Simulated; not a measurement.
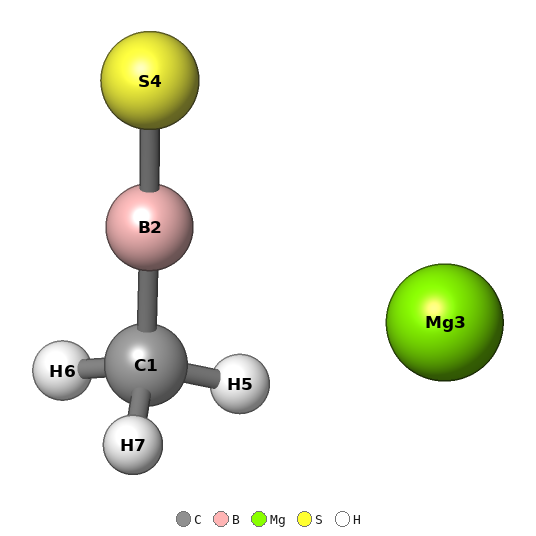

Numbered structure. The geometry was computed by an optimisation with PBE0-D4/def2-TZVP. No frequency run is at hand to confirm it as a minimum.

Give these bond angles: B2–C1–H6, B2–C1–H5, H5–C1–H7, H5–C1–H6, C1–B2–S4.

```csv
angle,degrees
B2–C1–H6,110.6
B2–C1–H5,110.7
H5–C1–H7,107.9
H5–C1–H6,108.3
C1–B2–S4,178.5
```

Cost: the PBE0-D4/def2-TZVP run behind this (7 atoms in its input) took 26 s (wall time) on 2 threads of Arm Neoverse V1. The host was shared with other jobs. The program was a development build.
